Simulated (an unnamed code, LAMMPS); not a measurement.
# Site preference of a vacancy of Si in glassy CaAl2SiO6 (110 atoms), part 2 of 4

At which site of glassy CaAl2SiO6 (110 atoms) does a vacancy of Si cost least, and what about the site decides it?

unnamed code; Kohn-Sham DFT, PBE, PAW (set soft_2), plane waves.

The cell: 22 Al, 11 Ca, 66 O and 11 Si. The quench rate of 10 K/ps is orders of magnitude faster than experiment. The starting topology of bonds comes from the classical model. The Brillouin zone is sampled at Γ only, in a cell whose shortest periodic width is 11 Å.

So far. Step 2 (Single point at the start): The r.m.s. force at the start is 1.3 eV/Å. Step 3 (Relaxation): The relaxation converged after 10 steps, 8.37 eV below its start, with a largest force component of 0.048 eV/Å.

### Step 4. Single point at the relaxed geometry

One more single point at the end of the walk gives the fuller output and checks the residual forces.

input.yaml reads:

```yaml
crystal:
  lattice:
    - [10.97159, 0.0, 0.0]
    - [0.0, 10.97159, 0.0]
    - [0.0, 0.0, 10.97159]
  atoms:
    - { symbol: Al, position: [0.8561, 0.34577, 0.71901] }
    - { symbol: Al, position: [0.25066, 0.97234, 0.14989] }
    - { symbol: Al, position: [0.10304, 0.636, 0.46275] }
    - { symbol: Al, position: [0.27336, 0.01034, 0.45509] }
    - { symbol: Al, position: [0.8482, 0.6165, 0.10725] }
    - { symbol: Al, position: [0.53459, 0.15154, 0.34836] }
    [... 98 atom lines left out ...]
    - { symbol: Si, position: [0.42834, 0.79673, 0.54529] }
    - { symbol: Si, position: [0.7408, 0.2784, 0.9525] }
    - { symbol: Si, position: [0.52911, 0.44002, 0.05196] }
    - { symbol: Si, position: [0.7106, 0.57587, 0.69696] }
    - { symbol: Si, position: [0.72555, 0.40102, 0.2553] }
    - { symbol: Si, position: [0.11854, 0.69075, 0.73258] }
kpoints:
  mp_grid: { grid: [1, 1, 1] }
hamiltonian:
  xc: pbe
scf:
  occupations: { method: gaussian, width: 0.05 }
output:
  forces: true
  stress: true
  populations: true
  dos:
    method: { smearing: { sigma: 0.08 } }
    de: 0.1
    projected: { site_lists: { Al: [Al], Ca: [Ca], O: [O], Si: [Si] } }
  eigenvalues: true
  write_density: true
  write_potential: true
  volumetric_format: npy
  elf: true
```

The run is started by

```sh
> dft run input.yaml --threads 4 --pin off --max-ram 8192MiB --backend cpu --events-out ev --progress --plain --runs-dir out
```

Numbers of over 12 decimals in the logs are rounded to 6 here.

Log:

```text
[...]
Crystal: 110 atoms, lattice volume = 1320.714 Å³
Basis set: ecut = 420 eV, 25725 PW (Γ), exchange–correlation on 150×150×150 points (8 copies of the dense FFT grid, shifted against one another)
Bands: 418, of which v1, the nominal top of the filled ones, is band 308 counted from 1 (307 counted from 0)
Symmetry: 1 space group operations
[...]
k-points: 1
[...]
SCF iter   1: F=—  HF=-76408.090717 eV  |F-HF|=—  |Δ(HF+E_count)|=         —  Δρ=2.17e-3  dr2=7.29e-2  ethr=1.77e-3  ⟨swp⟩=7.0  Hψ=1828  notcnv=0  defer=101
[...]
SCF iter   9: F=-76408.094641 eV  HF=-76408.094641 eV  |F-HF|=1.58e-8  |Δ(HF+E_count)|=   4.09e-8  Δρ=1.53e-6  dr2=3.29e-8  ethr=1.62e-11  ⟨swp⟩=18.0  Hψ=4003  notcnv=0
SCF 1 converged in 9 iterations: F = -76408.094641 eV  dr2 = 3.29e-8
[...]
SCF converged after 9 iterations
Free energy (F): -76408.094641 eV
[...]
Internal energy: -76408.094641 eV  (E = F + TS)
E sigma→0 (E₀):  -76408.094641 eV
Fermi energy:    7.324863 eV
[...]
--- Forces (eV/Å), atoms counted from 1 ---
  atom   1  Al     0.00855871     0.01540005     0.00214020
  atom   2  Al    -0.00773357     0.00040574    -0.01665093
  atom   3  Al    -0.00174812    -0.00829568     0.00512800
  atom   4  Al     0.00484325    -0.00830740    -0.01356656
  atom   5  Al     0.01064585     0.01573860    -0.00848164
  atom   6  Al    -0.00121420     0.00846755     0.00918941
  atom   7  Al    -0.01201294     0.00710002     0.01724431
  atom   8  Al     0.02984783    -0.01060155    -0.00954373
  atom   9  Al    -0.00021191    -0.00516615     0.00488502
  atom  10  Al    -0.00531060    -0.00136130    -0.01133766
  atom  11  Al    -0.00735754     0.01245697     0.00550661
  atom  12  Al    -0.00964833    -0.00951280    -0.01264492
  atom  13  Al     0.00621831    -0.01774176     0.00323199
  atom  14  Al     0.00667691    -0.00760443    -0.01775780
[...]
atom 109  Si     0.04773831    -0.02316100    -0.01741040
  atom 110  Si     0.00210263    -0.02934407     0.02357452
  max |Σ_I F_I| component: 3.11e-4 eV/Å
--- Stress (GPa, compression-positive) ---
        2.159288       0.589012       0.022466
        0.589013       1.943002       0.046968
        0.022459       0.046965       5.969760
  P = ⅓ Tr σ = 3.3573 GPa (33.573 kbar)
--- Band table (eV) ---
[...]
--- Löwdin populations: 110 sites ---
  site symbol       q [e]
     0     Al      1.7378
     1     Al      1.6953
     2     Al      1.7411
[...]
109     Si      2.3675
  spilling = 0.011944 (of n_electrons = 616.000000)
```

The job ended after 29 s (4 threads of Arm Neoverse V1, shared host; peak memory 1.8 GiB).

The run gave:

```yaml
free_energy: -76408.0946 eV
free_energy_per_atom: -694.6190 eV/atom
scf_cycles: 9
pressure: 3.357 GPa
r_m_s_force_component: 0.01341 eV/Å
longest_force: 0.0575 eV/Å
fermi_energy: 7.325 eV
spacing_of_highest_filled_and_lowest_empty_level: 3.936 eV
spilling_of_the_projection: 0.01194
```

### Step 5. Vacancy of Si, site Si101

The site has 4 bonded neighbours (O4) at 1.63 Å on average, by cutoffs that count no bonds between two metal atoms or like ions. The change is made in the relaxed cell and the atoms are relaxed again, with spin allowed.

input.yaml reads:

```yaml
crystal:
  lattice:
    - [10.97159, 0.0, 0.0]
    - [0.0, 10.97159, 0.0]
    - [0.0, 0.0, 10.97159]
  atoms:
    [... atom lines 1 to 97 left out ...]
    - { symbol: O, position: [0.41791, 0.28945, 0.29408], spin: 0.6 }
    - { symbol: O, position: [0.20298, 0.01113, 0.8815] }
    - { symbol: Si, position: [0.38097, 0.71435, 0.04919] }
    - { symbol: Si, position: [0.00149, 0.11998, 0.518] }
    - { symbol: Si, position: [0.07622, 0.35643, 0.3819] }
    - { symbol: Si, position: [0.53476, 0.02458, 0.79512] }
    - { symbol: Si, position: [0.42834, 0.79673, 0.54529] }
    [... atom lines 105 to 109 left out ...]
magnetization:
  spin_polarized: true
kpoints:
  mp_grid: { grid: [1, 1, 1] }
hamiltonian:
  xc: pbe
scf:
  occupations: { method: fermi_dirac, width: 0.025 }
  lower_state_search: "off"
output:
  forces: true
  eigenvalues: true
relax:
  f_tol: 0.05
  max_steps: 90
```

Log:

```text
[...]
Crystal: 109 atoms, lattice volume = 1320.714 Å³
Basis set: ecut = 420 eV, 25725 PW (Γ), exchange–correlation on 150×150×150 points (8 copies of the dense FFT grid, shifted against one another)
Bands: 417, of which v1, the nominal top of the filled ones, is band 306 counted from 1 (305 counted from 0)
Symmetry: 1 space group operations
[...]
k-points: 1
[...]
Starting moments: Σ|m| = 2.4 μB on 4 of 109 sites
[...]
SCF iter   1: F=—  HF=-75829.990190 eV  |F-HF|=—  |Δ(HF+E_count)|=         —  Δρ=6.59e-2 (↑6.59e-2 ↓6.46e-2)  dr2=5.72e2  dr2_m=3.56e-1  M=1.909 μB ∫|m|=2.248 μB  β_m=0.30  ethr=3.10e-3  ⟨swp⟩=8.5  Hψ=4138  notcnv=0  defer=144
[...]
spin=Collinear: Kerker preconditioning applied to the charge; magnetization (m = ρ↑ − ρ↓) channel mixes plain (no charge-response kernel on spin).
SCF iter   2: F=—  HF=-75797.355385 eV  |F-HF|=—  |Δ(HF+E_count)|=    3.26e1  Δρ=4.70e-2 (↑3.84e-2 ↓4.70e-2)  dr2=1.55e2  dr2_m=1.10e0  M=1.931 μB ∫|m|=2.203 μB  β_m=0.30  ethr=3.10e-3  ⟨swp⟩=3.0  Hψ=1811  notcnv=0  defer=188
[...]
spin=Collinear: Resta preconditioning applied to the charge; magnetization (m = ρ↑ − ρ↓) channel mixes plain (no charge-response kernel on spin).
SCF iter   3: F=—  HF=-75774.720753 eV  |F-HF|=—  |Δ(HF+E_count)|=    2.26e1  Δρ=3.52e-2 (↑2.33e-2 ↓3.52e-2)  dr2=6.96e1  dr2_m=2.72e0  M=3.922 μB ∫|m|=4.062 μB  β_m=0.30  ethr=3.10e-3  ⟨swp⟩=3.5  Hψ=1470  notcnv=0  defer=202
[...]
SCF iter   7: F=—  HF=-75758.229293 eV  |F-HF|=—  |Δ(HF+E_count)|=   9.95e-1  Δρ=1.37e-2 (↑4.87e-3 ↓1.37e-2)  dr2=5.18e0  dr2_m=5.99e-1  M=4.000 μB ∫|m|=4.137 μB  β_m=0.30  ethr=1.48e-3  ⟨swp⟩=3.0  Hψ=989  notcnv=0  defer=207
[...]
spin-set hold released at iteration 7 (site moments contracting): the magnetisation degrees of freedom join the quasi-Newton model from the next iteration; the mixer history was flushed
SCF iter   8: F=—  HF=-75758.151916 eV  |F-HF|=—  |Δ(HF+E_count)|=   7.74e-2  Δρ=1.61e-2 (↑4.52e-3 ↓1.61e-2)  dr2=7.18e0  dr2_m=6.94e-1  M=4.000 μB ∫|m|=4.165 μB  β_m=0.25  ethr=8.46e-4  ⟨swp⟩=2.5  Hψ=1378  notcnv=0  defer=208
[...]
SCF iter  18: F=-75757.685415 eV  HF=-75757.685445 eV  |F-HF|=2.96e-5  |Δ(HF+E_count)|=   1.34e-5  Δρ=4.80e-5 (↑1.50e-5 ↓4.80e-5)  dr2=4.41e-5  dr2_m=6.23e-6  M=4.000 μB ∫|m|=4.213 μB  ethr=1.02e-8  ⟨swp⟩=15.0  Hψ=5981  notcnv=0
SCF 1 converged in 18 iterations: F = -75757.685415 eV  dr2 = 4.41e-5
[...]
relax step   1: F+E_penalty+E_count = -75757.68541541 eV  Δ(F+E_penalty+E_count) = +0.000e0 eV  max|allowed force component| = 9.869e-1 eV/Å  Δτ_max = 0.0000 Å  (18 SCF iters, dr2 threshold 6.25e-5 eV, accepted)
[... from here on, the SCF cycles and remarks between the steps are left out ...]
relax step   2: F+E_penalty+E_count = -75758.09945386 eV  Δ(F+E_penalty+E_count) = -4.140e-1 eV  max|allowed force component| = 7.582e-1 eV/Å  Δτ_max = 0.1956 Å  (10 SCF iters, dr2 threshold 6.09e-5 eV, accepted)
relax step   3: F+E_penalty+E_count = -75758.48793467 eV  Δ(F+E_penalty+E_count) = -3.885e-1 eV  max|allowed force component| = 9.586e-1 eV/Å  Δτ_max = 0.1952 Å  (10 SCF iters, dr2 threshold 3.59e-5 eV, accepted)
relax step   4: F+E_penalty+E_count = -75758.90555131 eV  Δ(F+E_penalty+E_count) = -4.176e-1 eV  max|allowed force component| = 1.020e0 eV/Å  Δτ_max = 0.1962 Å  (12 SCF iters, dr2 threshold 1.00e-4 eV, accepted)
relax step   5: F+E_penalty+E_count = -75759.05929637 eV  Δ(F+E_penalty+E_count) = -1.537e-1 eV  max|allowed force component| = 1.709e0 eV/Å  Δτ_max = 0.1949 Å  (9 SCF iters, dr2 threshold 1.00e-4 eV, accepted)
relax step   6: F+E_penalty+E_count = -75759.22422955 eV  Δ(F+E_penalty+E_count) = -1.649e-1 eV  max|allowed force component| = 3.663e-1 eV/Å  Δτ_max = 0.0917 Å  (7 SCF iters, dr2 threshold 1.00e-4 eV, accepted)
relax step   7: F+E_penalty+E_count = -75759.17374779 eV  Δ(F+E_penalty+E_count) = +5.048e-2 eV  max|allowed force component| = 5.932e-1 eV/Å  Δτ_max = 0.2000 Å  (10 SCF iters, dr2 threshold 8.39e-6 eV, rejected (line search))
relax step   8: F+E_penalty+E_count = -75759.32900105 eV  Δ(F+E_penalty+E_count) = -1.048e-1 eV  max|allowed force component| = 1.588e-1 eV/Å  Δτ_max = 0.0994 Å  (14 SCF iters, accepted)
relax step   9: F+E_penalty+E_count = -75759.34930157 eV  Δ(F+E_penalty+E_count) = -2.030e-2 eV  max|allowed force component| = 1.856e-1 eV/Å  Δτ_max = 0.0762 Å  (11 SCF iters, accepted)
relax step  10: F+E_penalty+E_count = -75759.37855904 eV  Δ(F+E_penalty+E_count) = -2.926e-2 eV  max|allowed force component| = 2.335e-1 eV/Å  Δτ_max = 0.1500 Å  (10 SCF iters, dr2 threshold 6.47e-6 eV, accepted)
relax step  11: F+E_penalty+E_count = -75759.39764600 eV  Δ(F+E_penalty+E_count) = -1.909e-2 eV  max|allowed force component| = 1.712e-1 eV/Å  Δτ_max = 0.0308 Å  (7 SCF iters, dr2 threshold 5.45e-5 eV, accepted)
relax step  12: F+E_penalty+E_count = -75759.34992383 eV  Δ(F+E_penalty+E_count) = +4.772e-2 eV  max|allowed force component| = 4.670e-1 eV/Å  Δτ_max = 0.2000 Å  (9 SCF iters, dr2 threshold 1.58e-5 eV, rejected (line search))
relax step  13: F+E_penalty+E_count = -75759.41175568 eV  Δ(F+E_penalty+E_count) = -1.411e-2 eV  max|allowed force component| = 9.536e-2 eV/Å  Δτ_max = 0.0838 Å  (13 SCF iters, accepted)
relax step  14: F+E_penalty+E_count = -75759.41497780 eV  Δ(F+E_penalty+E_count) = -3.222e-3 eV  max|allowed force component| = 1.630e-1 eV/Å  Δτ_max = 0.1000 Å  (9 SCF iters, dr2 threshold 2.82e-6 eV, accepted)
relax step  15: F+E_penalty+E_count = -75759.42048521 eV  Δ(F+E_penalty+E_count) = -5.507e-3 eV  max|allowed force component| = 4.278e-2 eV/Å  Δτ_max = 0.0096 Å  (7 SCF iters, dr2 threshold 8.24e-6 eV, accepted)
relax step  16: F+E_penalty+E_count = -75759.42048614 eV  Δ(F+E_penalty+E_count) = -9.244e-7 eV  max|allowed force component| = 4.253e-2 eV/Å  Δτ_max = 0.0000 Å  (5 SCF iters, accepted)
SCF converged after 5 iterations
Magnetization: 4.0000 μB (308.0000 up, 304.0000 down)
Absolute magnetization: 4.2461 μB (∫|ρ↑−ρ↓|, with the PAW one-centre terms)
[...]
Per-site moments (μB) at R_I (Å): [(3.4179815075853494e-6, 0.710031), (4.132340216127059e-6, 0.700313), (-4.593782870293422e-5, 0.720531), (-0.000250296, 0.725907), (-1.0501571243499824e-5, 0.714635), [...]
Free energy (F): -75759.420486 eV
[...]
Internal energy: -75759.420432 eV  (E = F + TS)
E sigma→0 (E₀):  -75759.420459 eV
Entropy (-TS):   -0.000054 eV (-0.000 meV/atom)
Fermi energy:    5.323498 eV
[...]
--- Forces (eV/Å), atoms counted from 1 ---
  atom   1  Al     0.01009062    -0.01054580     0.02562037
  atom   2  Al    -0.00425562    -0.01043993     0.02622396
  atom   3  Al    -0.00208269    -0.00710780    -0.01073294
  atom   4  Al     0.02069139    -0.00139772    -0.00452535
  atom   5  Al     0.02395112    -0.02003378    -0.00307793
  atom   6  Al     0.01626674    -0.02228442    -0.00277612
  atom   7  Al     0.01959053    -0.00041765    -0.01925688
  atom   8  Al     0.01158045    -0.01241726     0.00453298
  atom   9  Al    -0.00599990     0.00281029    -0.00934141
  atom  10  Al    -0.00373898    -0.01104152     0.02017297
  atom  11  Al    -0.01761569    -0.00117289    -0.02315637
  atom  12  Al     0.01198678    -0.01298110     0.01471900
  atom  13  Al    -0.01210824     0.00633866     0.01049887
  atom  14  Al    -0.00524062    -0.00032807    -0.01086004
[...]
atom 108  Si     0.03936371    -0.02732313     0.02000788
  atom 109  Si    -0.00102509    -0.01293039    -0.00324197
  max |Σ_I F_I| component: 1.97e-4 eV/Å
--- Band table (eV) ---
[...]
--- Relaxed structure (16 steps of the walk, 14 accepted, 0 SCFs on fresh bases) ---
  F+E_penalty+E_count = -75759.42048614 eV   max|allowed force component| = 4.253e-2 eV/Å
  atoms:
    - { symbol: Al, position: [0.851344, 0.349058, 0.721420] }
    - { symbol: Al, position: [0.246728, 0.972443, 0.149566] }
    - { symbol: Al, position: [0.108129, 0.623126, 0.465198] }
    - { symbol: Al, position: [0.275152, 0.013638, 0.452740] }
[...]
- { symbol: Si, position: [0.124712, 0.686266, 0.735041] }
```

The job ended after 12 min (4 threads; peak memory 3 GiB; 46 min of CPU time).

The relaxation converged after 16 steps, 1.74 eV below its start, with a largest force component of 0.043 eV/Å.

The surroundings of the place of the removed atom, after relaxation: 10 atoms, nearest first, with positions taken from that point. Atoms keep their numbers of the cell before the removal, where the removed atom was number 101.

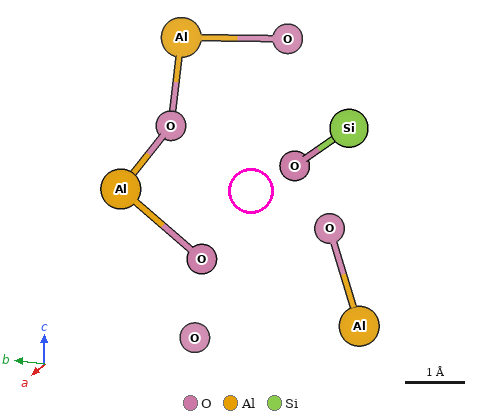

The atoms of the table, within 3.2 Å (arrows a, b, c point along x, y, z); some may hide others. A ring marks the centre wherever it is empty.

| atom | x | y | z | distance (Å) | bonds | moment (μB) |
| --- | --- | --- | --- | --- | --- | --- |
| O74 | -1.50 | -0.27 | -0.03 | 1.52 | 2 | 0.54 |
| O98 | 0.19 | -1.50 | -0.44 | 1.57 | 1 | 0.75 |
| O77 | -0.28 | 0.99 | -1.46 | 1.79 | 3 | 0.79 |
| O50 | 0.47 | 1.28 | 1.19 | 1.81 | 2 | 0.49 |
| Al11 | 0.06 | 2.34 | -0.23 | 2.35 | 5 | 0.00 |
| Al12 | 0.24 | -2.06 | -2.13 | 2.97 | 4 | 0.00 |
| O82 | 0.25 | -0.76 | 2.95 | 3.05 | 4 | 0.03 |
| O78 | 2.55 | 0.11 | -1.82 | 3.13 | 2 | 0.00 |
| Si103 | -3.08 | -0.69 | 0.17 | 3.16 | 4 | 0.00 |
| Al22 | 0.73 | 1.00 | 2.92 | 3.17 | 5 | 0.00 |

The column of bonds counts only the pairs O-Al within 2.23 Å, O-Ca within 3.22 Å, O-Si within 1.95 Å; other neighbours, such as metal atoms beside each other in a compound, aren't counted, and periodic images can show an atom twice.

The largest move is 0.62 Å, by O50.

(Part 2 of 4 ends here.)

[Logs are printed without paths, hosts, clocks, repeated set-up lines and the standing remarks that a program may print on its own settings, such as how far it seeks lower states.]

[Hosts, paths, dates, database ids (printed as entryN), source tags and the programs' standing remarks are cut or masked in the printed files.]
